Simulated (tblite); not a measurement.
# Frequency calculation, with input and output: C6H12F2Si2

- system: C6H12F2Si2
- method: GFN2-xTB harmonic vibrations, gas phase (tblite 0.8.0)

It belongs to a series of runs on one base structure; here: H on C replaced by CHF2.

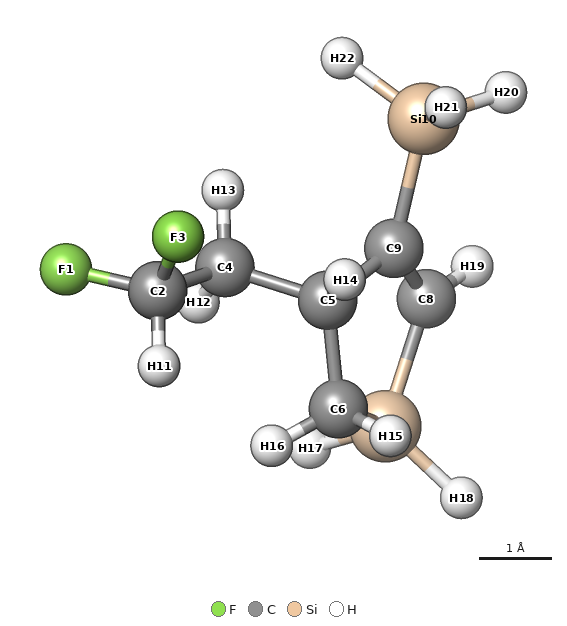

Figure 1. The input geometry (ball-and-stick view, seen at a tilt; atoms are numbered from 1 in the order of the input).

Input file:
```
{"job": {"kind": "ir", "xc": "GFN2-xTB", "basis": "xTB"}, "charge": 0, "multiplicity": 1}
F     -1.401102    -3.117383    -1.446780
C     -1.057104    -2.402467    -0.344353
F     -2.169896    -2.358949     0.431316
C     -0.611568    -1.003461    -0.728354
C     -0.079651    -0.216258     0.478212
C      1.344300    -0.661411     0.851127
Si     2.523585     0.561329    -0.015612
C      1.112045     1.784712    -0.189579
C     -0.075094     1.253735     0.118885
Si    -1.706052     2.204598     0.105638
H     -0.299768    -2.985651     0.201413
H      0.162904    -1.083393    -1.492883
H     -1.475381    -0.494455    -1.161437
H     -0.771439    -0.383016     1.312326
H      1.469574    -0.590180     1.931537
H      1.513804    -1.703069     0.588759
H      3.040358     0.064154    -1.296192
H      3.627675     0.998308     0.840173
H      1.198490     2.818184    -0.487056
H     -1.410533     3.636672     0.071814
H     -2.458526     1.855452     1.312257
H     -2.487031     1.841936    -1.082060
```

The first line tells a small driver script what to run in tblite; the rest is the geometry in Å.

Launched with:
```bash
OMP_NUM_THREADS=1 python <driver script> task.json out
```

Output:
```
mode    cm-1     km/mol
  1      -5.5      0.33
  2      45.0      0.87
  3      53.0      0.94
  4      83.7      1.51
  5     125.7      0.45
  6     146.3      0.82
  7     181.2      0.78
  8     235.0      1.95
  9     327.8      4.67
 10     363.3      3.79
 11     400.8      4.70
 12     416.3      3.00
 13     451.5     14.23
 14     485.4     15.41
 15     501.9     53.61
 16     522.2     19.94
 17     531.6     53.65
 18     545.1     43.17
 19     606.4     41.93
 20     629.4    193.38
 21     723.2     36.73
 22     758.6     13.79
 23     775.2    229.68
 24     781.1    540.72
 25     790.6     97.46
 26     797.8    269.26
 27     808.2     97.19
 28     819.2     33.53
 29     855.8     32.09
 30     886.1      1.25
 31     944.7     27.39
 32    1014.2     13.73
 33    1030.1    157.64
 34    1043.8     46.09
 35    1101.9     16.25
 36    1108.6    124.88
 37    1161.1     15.19
 38    1182.6      8.56
 39    1207.2     12.33
 40    1232.2      5.80
 41    1251.1      8.02
 42    1275.1     19.36
 43    1291.4     15.43
 44    1312.6      4.68
 45    1340.9     28.79
 46    1454.2      2.75
 47    1486.5      1.06
 48    1612.0      5.12
 49    2221.2    272.06
 50    2232.1    399.49
 51    2258.4    313.15
 52    2259.8    245.07
 53    2272.6    316.35
 54    2892.2     30.19
 55    2914.8     31.48
 56    2989.8     28.89
 57    2991.9     24.41
 58    2998.1     25.73
 59    3017.5     33.47
 60    3075.3     39.74
```

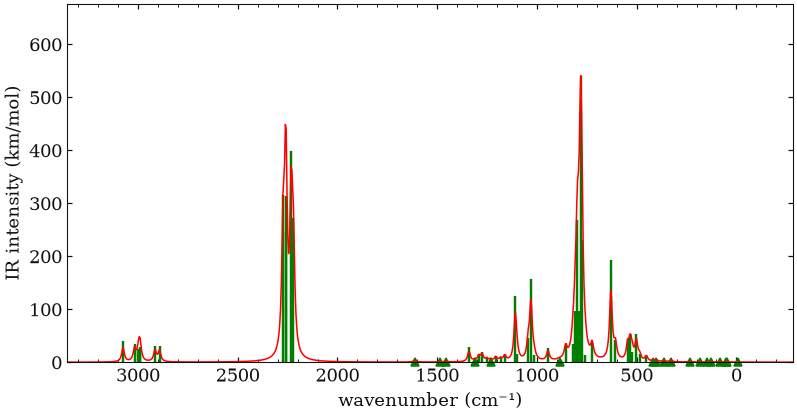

Figure 2. Harmonic infrared spectrum, unscaled: sticks (degenerate modes added up, dark ones marked on the axis) with a Lorentzian envelope of 16 cm⁻¹ full width, scaled to the tallest stick. 60 modes from 6i to 3075 cm⁻¹, none imaginary beyond the noise of the force constants (under 8i cm⁻¹). The strongest line is at 781 cm⁻¹ (541 km/mol).

Key numbers:

```csv
quantity,value
outcome,converged
total energy,−867.1352 eV
zero-point energy,98.3850 kcal/mol
hardware,"1 CPU thread, shared host"
wall time,4.3 s
peak memory,0.18 GiB
```

Hardware: one thread of Intel Xeon at 2.5 GHz. The machine was shared with other jobs.
